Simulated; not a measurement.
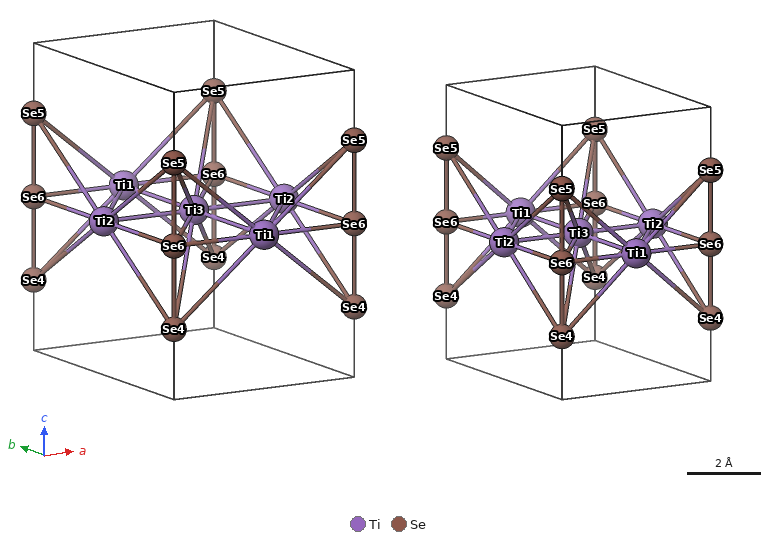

Two geometries of a crystal of TiSe (a generated structure, set up in P6/mmm) (coarse preliminary run), drawn at one scale. One is the start of a relaxation, the other its converged end. The picture is a ball-and-stick view of the cell of the calculation, seen from a free direction.

Level of theory: DFT PBE, scalar-relativistic, plane waves, PAW. Set-up: plane-wave cutoff 420 eV; k-point mesh 6 × 6 × 2; occupations gaussian; smearing width 0.1 eV; collinear spin; cell and atoms relaxed; force threshold 0.04 eV/Å; at most 70 steps.

Which one is relaxed?

The left one is the relaxed one. The largest moves relative to the cell, 0.013 Å, are those of Se4 and Se5. Se4 goes along −c. Ti stays in place. The volume changes by +65.1 %, with a = b 4.296 → 5.214 Å (+21.4 %), c 8.193 → 9.184 Å (+12.1 %). Near-neighbour distances that change, for instance: Ti1–Se4 3.081 → 3.603 Å, Ti1–Ti2 2.148 → 2.607 Å, Ti1–Se6 2.148 → 2.607 Å, Se4–Se6 2.208 → 2.488 Å. The space group stays P6/mmm (No. 191). The energy falls by 1741 meV per atom in 9 accepted moves (11 points after the start). The largest force component goes from 4.8 to 0.0012 eV/Å. Pressure: 57.06 GPa at the start and −0.03 GPa at the end. The SCF was repeated twice at an unchanged geometry on a basis and grid sized afresh for the cell, which shifted the energy by 38.3 meV per atom at most. The program noted that the starting moments weren't kept. The run may lie on a higher electronic state than the lowest, so the end point isn't shown to be the ground-state structure. Cost: 8.2 min on 1 thread of Arm Neoverse V1 (shared host), peak memory 0.67 GiB.

Limits of the set-up: the k-point mesh is coarse for a cell with partly filled bands; layers or molecules are held without a dispersion correction, so their spacing is unreliable.
